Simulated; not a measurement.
# Calculations on BH$_{4}$Br

### Relaxation

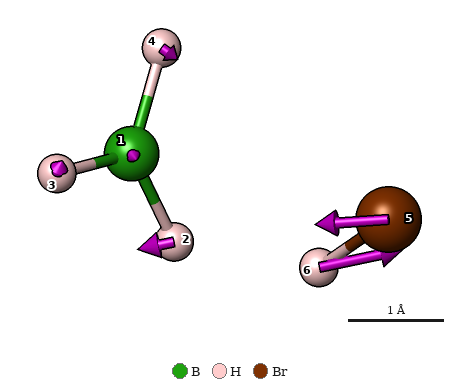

A relaxation of BH4Br. The starting structure is drawn; purple arrows show the displacements, at their true length. The two geometries are superimposed by the best rigid fit.

The picture is a ball-and-stick view, seen from a free direction.

The run was meant to prepare an end point of a later path (reaction) calculation, from a guessed geometry; whether the relaxed structure still is that end point isn't judged here.

Theory: RKS revPBE/def2-TZVP. (no spin polarisation; force threshold 0.03 eV/Å; at most 50 steps)

What happened in the run?

The atom that moves furthest after the best rigid fit is H6 (0.91 Å). By element the largest moves are H 0.91 Å, Br 0.81 Å, B 0.13 Å. Among the contacts that change: B1–Br5 3.238 → 2.407 Å, Br5–H6 1.507 → 1.438 Å, B1–H3 1.199 → 1.207 Å, B1–H2 1.199 → 1.205 Å. Bond angles that change, for instance: H3–B1–H4 121.9° → 118.6°. Over 30 accepted moves (33 points after the start) the energy falls by 20.8 kJ/mol. Largest force component: 1.2 eV/Å at the start, 0.016 eV/Å at the end. The line search rejected the trial steps at points 8, 27, 29 of the run, counted from 0. The forces were under the threshold at step 12 (counted from 0), but the run went on from there. The run took 70 s on 2 threads of Intel(R) Xeon(R) Platinum 8259CL CPU @ 2.50GHz (Skylake/Cascade Lake) (shared host), peak memory 0.17 GiB.

### Relaxation

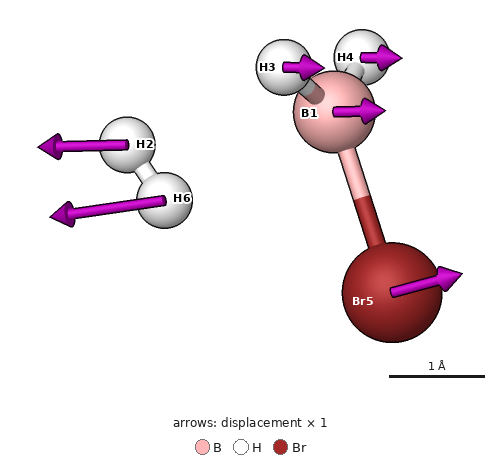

A relaxation of BH4Br. The starting structure is drawn; purple arrows show the displacements, at their true length. The two geometries are superimposed by the best rigid fit.

The picture is a ball-and-stick view, seen at a tilt.

The run was meant to prepare an end point of a later path (reaction) calculation, from a guessed geometry; whether the relaxed structure still is that end point isn't judged here.

Level of theory: RKS revPBE/def2-TZVP.

Input
```yaml
crystal:
  periodic: [false, false, false]
  atoms:
    - { symbol: B, position_ang: [0.021633, -0.520797, -0.283088] }
    - { symbol: H, position_ang: [0.009331, 0.322103, 1.955494] }
    - { symbol: H, position_ang: [1.071846, 0.026176, -0.435043] }
    - { symbol: H, position_ang: [-1.060987, -0.038595, -0.428672] }
    - { symbol: Br, position_ang: [0.081596, -2.486395, 0.096188] }
    - { symbol: H, position_ang: [0.012581, -0.387792, 1.884321] }
basis:
  gaussian: { orbitals: def2-TZVP }
hamiltonian:
  xc: revpbe
relax:
  f_tol: 0.03
  max_steps: 50
```

Command:
```bash
dft run input.yaml --threads 2 --pin off --max-ram 3072MiB --backend cpu --events-out ev --progress --plain --runs-dir out
```

Which element moves most?

Answer. Hydrogen: up to 1.34 Å, against 0.84 Å for bromine.

Describe the change and its energy.

Answer. H6 moves most after the best rigid fit: 1.34 Å. By element the largest moves are H 1.34 Å, Br 0.84 Å, B 0.60 Å. Among the contacts that change: B1–Br5 2.003 → 1.910 Å, H2–H6 0.713 → 0.749 Å. Among the angles between lasting bonds that change: H3–B1–H4 126.7° → 124.6°. After 10 accepted moves (11 points after the start) the energy has fallen by 0.223 eV. The largest force component goes from 1.6 to 0.012 eV/Å. The line search rejected the trial step at point 7 of the run, counted from 0. The forces were under the threshold at step 6 (counted from 0), but the run went on from there.

### Path

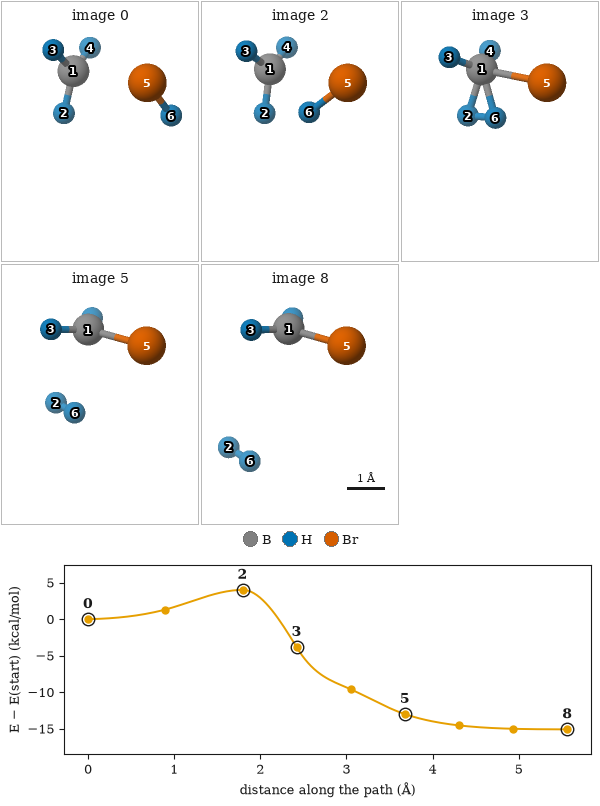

NEB run on BH4Br, made up at the start of BH₃ and HBr. Images are numbered from 0 (start) to 8 (end). The picture is a ball-and-stick view, seen from a free direction.

Method: RKS revPBE/def2-TZVP.

Input file:
```yaml
crystal:
  periodic: [false, false, false]
  atoms:
    - { symbol: B, position_ang: [0.025885, 0.145055, 0.005334] }
    - { symbol: H, position_ang: [0.195004, 0.768443, 1.022432] }
    - { symbol: H, position_ang: [0.927887, 0.100119, -0.795164] }
    - { symbol: H, position_ang: [-1.096138, -0.061884, -0.379212] }
    - { symbol: Br, position_ang: [0.481804, -2.042475, 0.899798] }
    - { symbol: H, position_ang: [-0.398442, -1.994558, 2.036012] }
basis:
  gaussian: { orbitals: def2-TZVP }
hamiltonian:
  xc: revpbe
neb:
  order_check: false
  images: 7
  f_tol: 0.05
  max_iterations: 60
  final_atoms:
    - { symbol: B, position_ang: [0.14276162, -0.63597494, -0.83169049] }
    - { symbol: H, position_ang: [-0.34520848, 0.48007432, 2.99442769] }
    - { symbol: H, position_ang: [1.07565213, 0.10511775, -0.72282658] }
    - { symbol: H, position_ang: [-1.00041586, -0.2861302, -0.87754254] }
    - { symbol: Br, position_ang: [0.50391389, -2.50782075, -0.94420766] }
    - { symbol: H, position_ang: [-0.2407033, -0.24056618, 3.17103958] }
  initial_path:
    images:
      - { positions_ang: [[0.025885, 0.145055, 0.005334], [0.195004, 0.768443, 1.022432], [0.927887, 0.100119, -0.795164], [-1.096138, -0.061884, -0.379212], [0.481804, -2.042475, 0.899798], [-0.398442, -1.994558, 2.036012]] }
      - { positions_ang: [[0.00635428, 0.10728315, 0.00371298], [0.14105273, 0.57677578, 1.1514513], [0.93649514, 0.09426369, -0.75072712], [-1.09487533, -0.07011171, -0.42806412], [0.42261688, -2.08308927, 0.86034652], [-0.27564369, -1.71042164, 1.95248044]] }
      - { positions_ang: [[-0.01317643, 0.06951131, 0.00209195], [0.08710145, 0.38510856, 1.28047061], [0.94510327, 0.08840838, -0.70629023], [-1.09361267, -0.07833941, -0.47691624], [0.36342976, -2.12370354, 0.82089504], [-0.15284539, -1.42628529, 1.86894887]] }
      - { positions_ang: [[-0.03270715, 0.03173946, 0.00047093], [0.03315018, 0.19344133, 1.40948991], [0.95371141, 0.08255307, -0.66185335], [-1.09235, -0.08656712, -0.52576835], [0.30424264, -2.16431781, 0.78144356], [-0.03004708, -1.14214893, 1.78541731]] }
      - { positions_ang: [[-0.05223787, -0.00603239, -0.0011501], [-0.02080109, 0.00177411, 1.53850921], [0.96231954, 0.07669776, -0.61741647], [-1.09108733, -0.09479483, -0.57462047], [0.24505552, -2.20493208, 0.74199208], [0.09275122, -0.85801258, 1.70188575]] }
      - { positions_ang: [[-0.003488, -0.16351803, -0.2087852], [-0.10190294, 0.12134916, 1.90248883], [0.99065269, 0.08380276, -0.64376899], [-1.06841946, -0.14262867, -0.65035099], [0.30977012, -2.28065425, 0.32044214], [0.00938759, -0.70365098, 2.06917421]] }
      - { positions_ang: [[0.04526187, -0.32100366, -0.4164203], [-0.18300479, 0.24092422, 2.26646845], [1.01898584, 0.09090775, -0.67012152], [-1.04575159, -0.19046251, -0.72608151], [0.37448471, -2.35637642, -0.10110779], [-0.07397604, -0.54928938, 2.43646267]] }
      - { positions_ang: [[0.09401175, -0.4784893, -0.62405539], [-0.26410663, 0.36049927, 2.63044807], [1.04731899, 0.09801275, -0.69647405], [-1.02308372, -0.23829635, -0.80181202], [0.4391993, -2.43209858, -0.52265773], [-0.15733967, -0.39492778, 2.80375112]] }
      - { positions_ang: [[0.14276162, -0.63597494, -0.83169049], [-0.34520848, 0.48007432, 2.99442769], [1.07565213, 0.10511775, -0.72282658], [-1.00041586, -0.2861302, -0.87754254], [0.50391389, -2.50782075, -0.94420766], [-0.2407033, -0.24056618, 3.17103958]] }
```

Run as
```bash
dft run input.yaml --threads 2 --pin off --max-ram 3072MiB --backend cpu --events-out ev --progress --plain --runs-dir out
```

Read off the barrier and say what moves.

Forward barrier 4.0 kcal/mol, backward barrier 19.1 kcal/mol, with image 2 at the top; the reaction energy is −15.1 kcal/mol. Breaking: B1–H2 (1.20 → 1.23 at the top → 4.02 Å), Br5–H6 (1.44 → 1.51 at the top → 4.76 Å). Forming: B1–Br5 (2.41 → 2.54 at the top → 1.91 Å), H2–H6 (3.00 → 1.44 at the top → 0.75 Å). The band converged in 12 iterations, with a climbing image at the top. At the top, the vibrational analysis gives one imaginary mode (196i cm⁻¹), as a transition state must have.
